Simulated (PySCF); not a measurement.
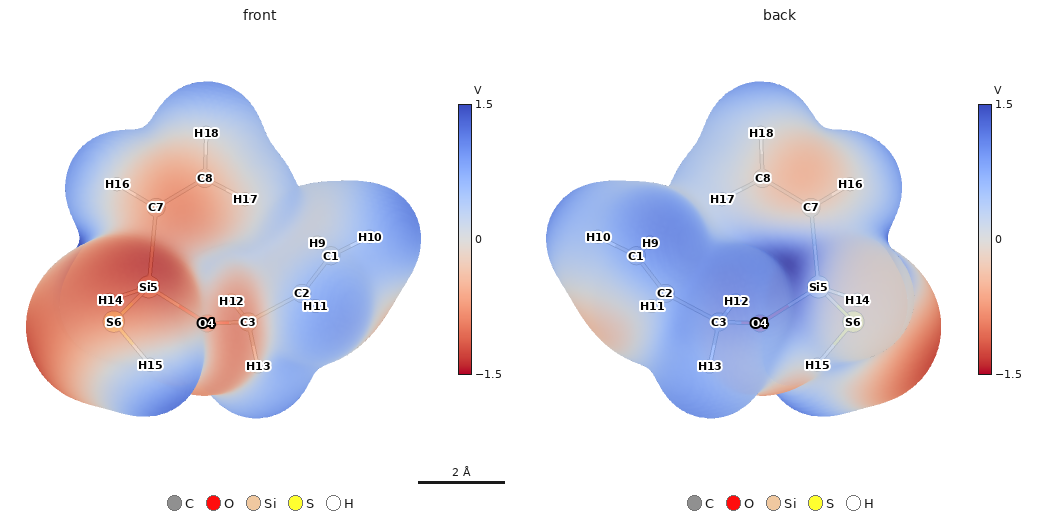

Figure. C₅H₁₀OSSi. The electrostatic potential painted on the density surface at 0.002 e/bohr³, seen from the front and from behind; the colour scale runs from red (negative) to blue (positive).

Geometry: GFN2-xTB.

Theory: PBE0/pcSseg-1, SCF density, gas phase, non-relativistic (PySCF).

Input

```
{"job": {"kind": "nmr", "xc": "PBE0", "basis": "pcSseg-1"}, "charge": 0, "multiplicity": 1}
C     -2.285900     1.058284     1.058811
C     -1.610487     1.097053    -0.073921
C     -1.308002    -0.103099    -0.916764
O      0.023147    -0.083506    -1.364798
Si     1.268698    -1.003269    -0.891276
S      2.821450    -0.296234    -2.195145
C      1.842734    -0.811700     0.890240
C      1.268903    -0.050557     1.810722
H     -2.668081     0.133064     1.458989
H     -2.493800     1.948199     1.627772
H     -1.222030     2.026903    -0.466372
H     -1.518361    -1.024510    -0.365307
H     -1.940127    -0.083171    -1.815299
H      1.009891    -2.413621    -1.187256
H      2.030279     0.416101    -2.979276
H      2.734329    -1.363341     1.162784
H      0.382769     0.526859     1.599393
H      1.655827     0.032864     2.815052
```

Launched as:

```sh
OMP_NUM_THREADS=1 python probes_run.py task.json out
```

### Which sites attract a positive test charge, and which a negative one?

A positive charge is drawn to the negative regions and a negative charge to the positive ones. The most negative region (about −1.2 V) lies over S6, the most positive (about +1.4 V) over Si5.

### How polar is the molecule by this calculation?

Its dipole moment is 3.15 D.

Timing: the PBE0/pcSseg-1 NMR shielding run behind this (18 atoms in its input) needed 2 min (wall time) on one thread of Intel Xeon at 2.5 GHz, with a peak memory of 0.91 GiB. The host was shared with other jobs, which can slow a run.
